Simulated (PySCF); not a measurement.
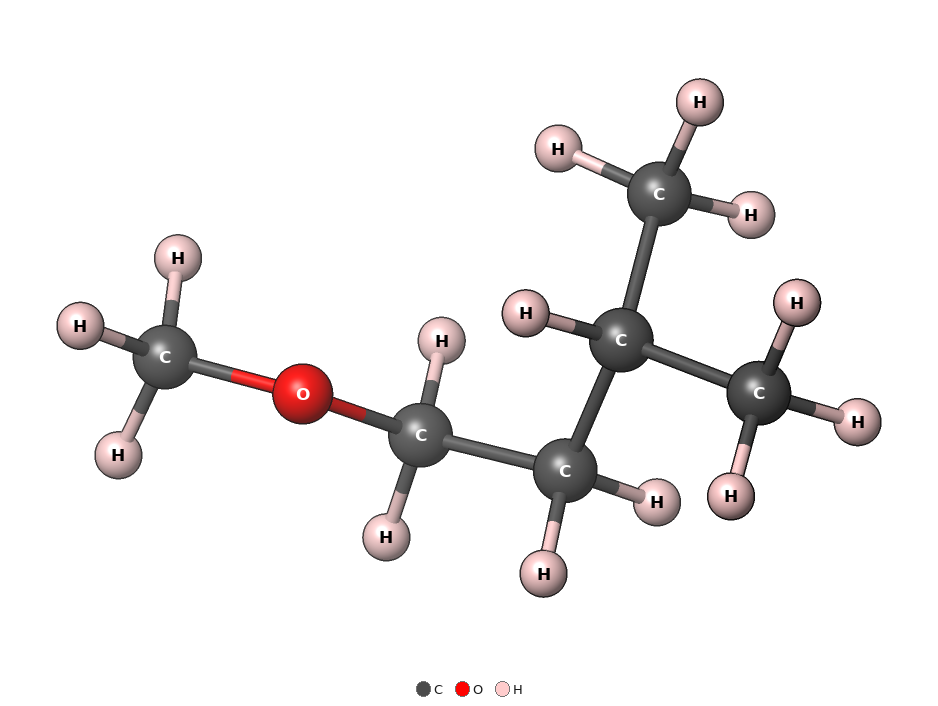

Rendered structure (ball-and-stick style). Every bond is drawn as one stick, whatever its order.

Question: Which formula does it have?

Answer: C6H14O, 21 atoms: 6 carbon, 14 hydrogen and 1 oxygen.

Question: Write the SMILES.

Answer: COCCC(C)C

More results for the same structure follow; atom numbers are the same in all pictures, views and colours differ. Computed geometry: PBE0-D3(BJ)/def2-SVP optimisation. No frequency run is at hand to confirm it as a minimum.

**Symmetry**

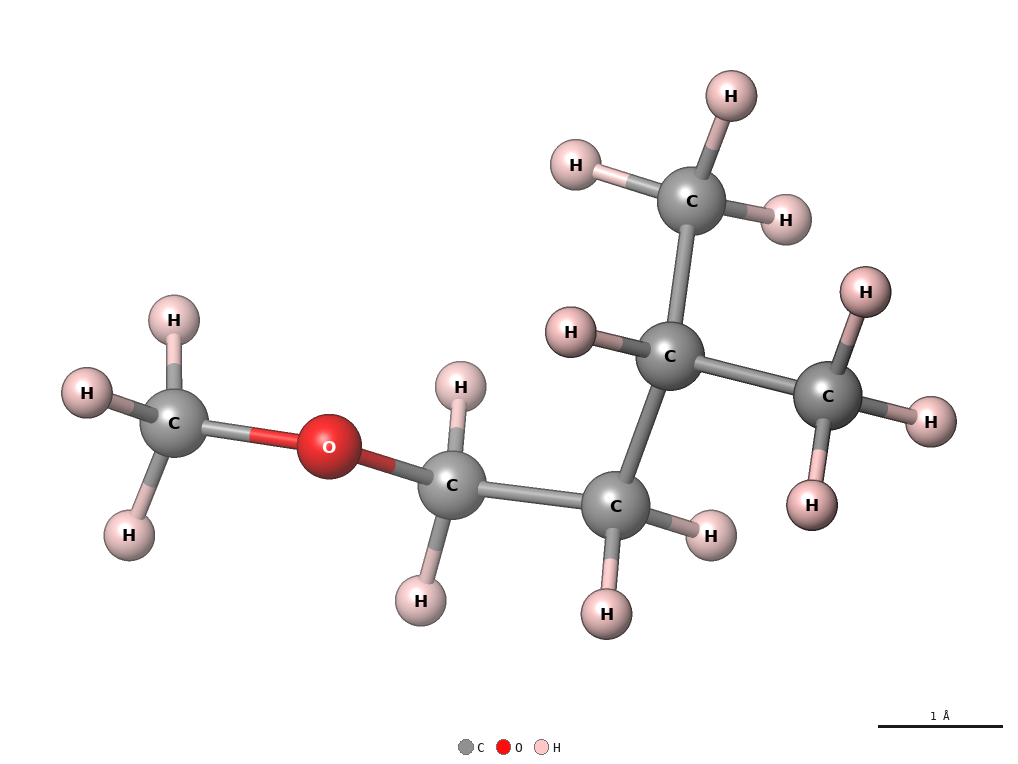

Distant atoms are faded towards the background colour. No frequency run is at hand to confirm it as a minimum. Masses are those of the most abundant isotopes; constants are for the rigid equilibrium geometry.

Question: What kind of rotor is it, and what are its rotational constants in GHz?

Answer: An asymmetric top (C1): A = 5.10, B = 1.27, C = 1.19 GHz. Ray's parameter κ is −0.96, close to the prolate limit.

**Levels of theory compared**

No frequency run is at hand to confirm it as a minimum. Program: PySCF 2.14.0.

Tabulate HOMO energy (eV), dipole (D) at these levels: CAM-B3LYP/def2-SVPD; CAM-B3LYP/def2-SVPD in chloroform (IEF-PCM); CAM-B3LYP/def2-SVPD in cyclohexane (IEF-PCM); PBE0/pcSseg-1 in chloroform (IEF-PCM); PBE0/pcSseg-1 in cyclohexane (IEF-PCM); PBE0/pcSseg-1 in tetrahydrofuran (IEF-PCM); WP04/pcSseg-1 in chloroform (IEF-PCM); ωB97X-D/pcSseg-1 in chloroform (IEF-PCM).

```
                                       level  HOMO energy (eV)  dipole (D)
                         CAM-B3LYP/def2-SVPD             −8.87        1.08
 CAM-B3LYP/def2-SVPD in chloroform (IEF-PCM)             −8.83        1.40
CAM-B3LYP/def2-SVPD in cyclohexane (IEF-PCM)             −8.84        1.23
       PBE0/pcSseg-1 in chloroform (IEF-PCM)             −7.30        1.38
      PBE0/pcSseg-1 in cyclohexane (IEF-PCM)             −7.30        1.24
  PBE0/pcSseg-1 in tetrahydrofuran (IEF-PCM)             −7.31        1.44
       WP04/pcSseg-1 in chloroform (IEF-PCM)             −8.46        1.47
    ωB97X-D/pcSseg-1 in chloroform (IEF-PCM)             −9.24        1.42
```

**Bond orders**

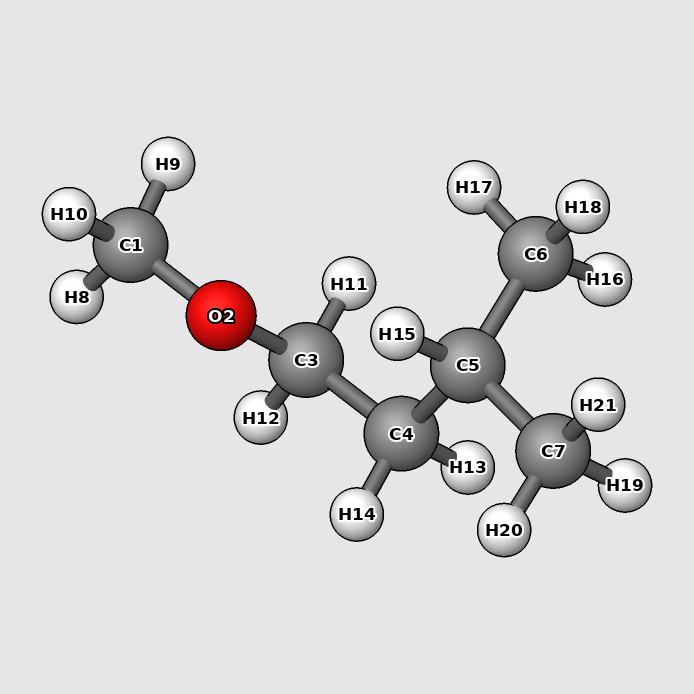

The thickness of each stick grows with its Mayer bond order. No frequency run is at hand to confirm it as a minimum. Level of theory: PBE0/pcSseg-1 in chloroform (IEF-PCM) (PySCF 2.14.0).

List the Mayer bond orders of C1–O2, O2–C3, C3–C4, C4–C5, C5–C6, C5–C7 (bonds between heavy atoms, one of each equivalent set).

| bond | Mayer order | length (Å) |
| --- | --- | --- |
| C1–O2 | 0.94 | 1.390 |
| O2–C3 | 0.91 | 1.398 |
| C3–C4 | 1.07 | 1.514 |
| C4–C5 | 1.00 | 1.530 |
| C5–C6 | 1.02 | 1.524 |
| C5–C7 | 1.04 | 1.524 |

**Quadrupole coupling**

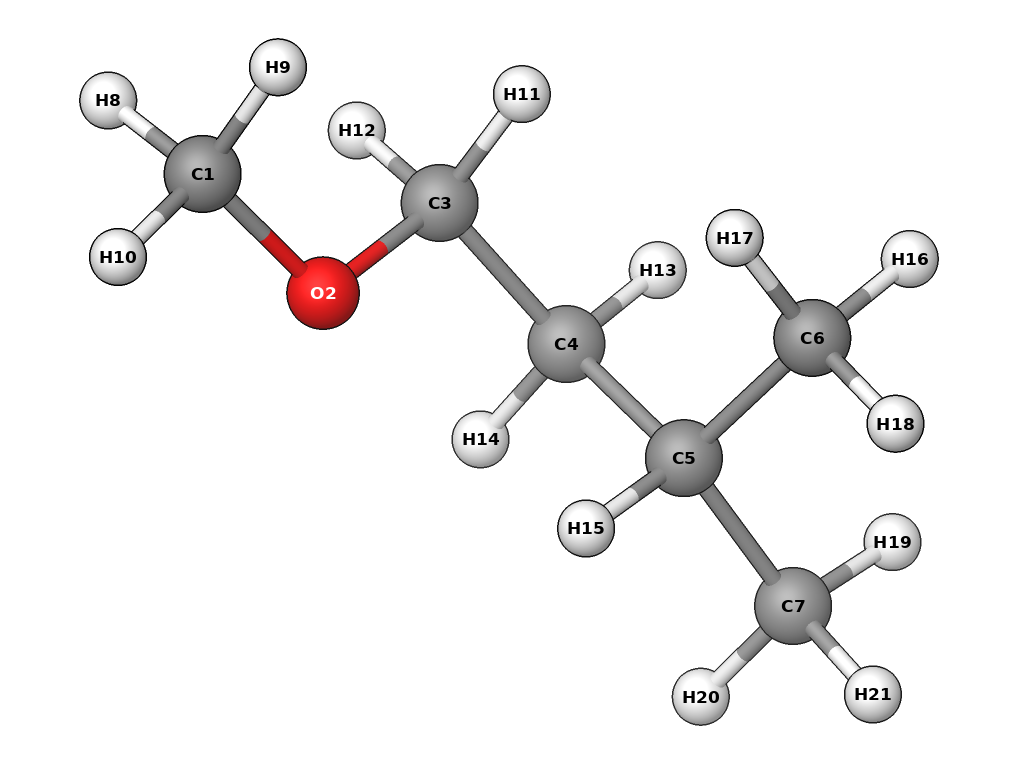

No frequency run is at hand to confirm it as a minimum. Electric field gradients from the ground-state density, PBE0/pcSseg-1 in chloroform (IEF-PCM) (PySCF 2.14.0), non-relativistic apart from any core potentials.

Give the largest field-gradient component, the quadrupole coupling constant and the asymmetry for 17O at O2 (Q = −25.6 mb), 2H at H8 (Q = 2.86 mb), 2H at H9 (Q = 2.86 mb).

```json
{"atom": "O2", "V_zz (a.u.)": "−1.971", "e²qQ/h (MHz)": "11.85", "η": "0.99"}
{"atom": "H8", "V_zz (a.u.)": "0.269", "e²qQ/h (MHz)": "0.181", "η": "0.09"}
{"atom": "H9", "V_zz (a.u.)": "0.269", "e²qQ/h (MHz)": "0.181", "η": "0.09"}
```

**NMR shielding**

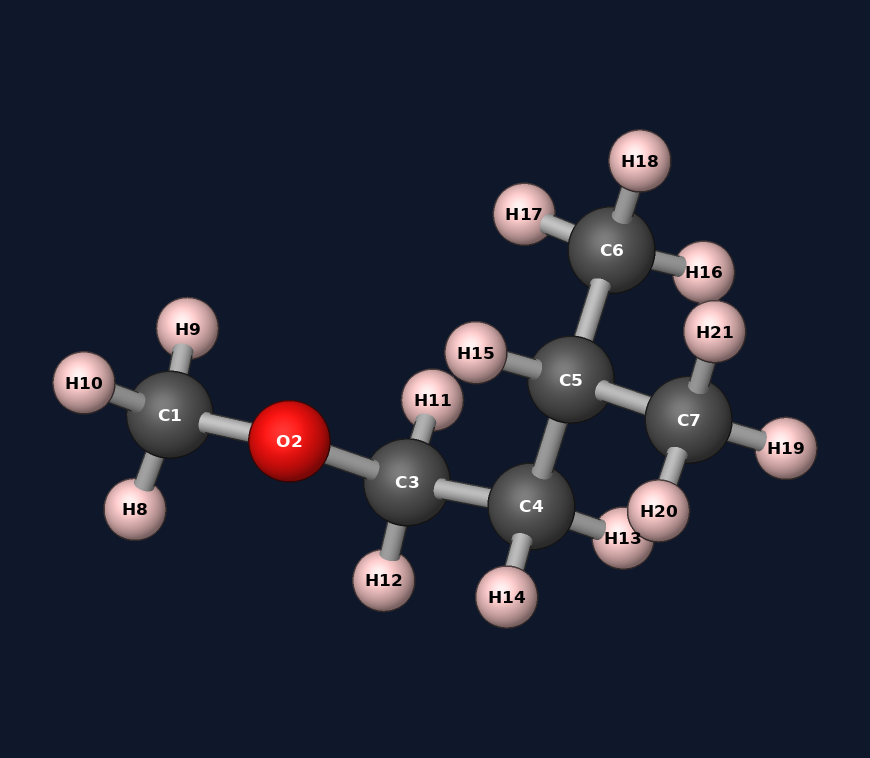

No frequency run is at hand to confirm it as a minimum. Level of theory: GIAO PBE0/pcSseg-1 NMR shielding, non-relativistic, IEF-PCM chloroform (PySCF 2.14.0). Principal shieldings σ11 ≤ σ22 ≤ σ33, span Ω = σ33 − σ11, skew κ = 3(σiso − σ22)/Ω.

Question: Which C atom has the most anisotropic shielding?

Answer: C1, with a span of 90 ppm.

Give the shielding tensors of the C atoms.

```
atom    σ11    σ22    σ33   σiso     Ω      κ
  C1   93.9   97.8  183.9  125.2  90.0   0.91
  C3   83.6   95.8  163.6  114.3  80.0   0.69
  C4  129.3  141.5  161.6  144.1  32.2   0.25
  C5  153.2  162.3  164.4  160.0  11.3  −0.61
  C6  149.6  159.6  185.3  164.9  35.7   0.44
  C7  140.2  150.7  186.8  159.3  46.6   0.55
```

Shieldings and span in ppm.

Wall-clock times with 21 atoms in the input: WP04/pcSseg-1 NMR shielding, 16 s; PBE0/pcSseg-1 NMR shielding (3 runs), 15 to 17 s each; wB97X-D/pcSseg-1 NMR shielding, 21 s; TDDFT CAM-B3LYP/def2-SVPD (3 runs), 31 to 35 s each; PBE0-D3(BJ)/def2-SVP geometry optimisation, 64 s. They ran on one thread of AMD EPYC 9R45. The times give a sense of scale, and aren't a controlled comparison. The hosts were shared with other jobs, which can slow a run.
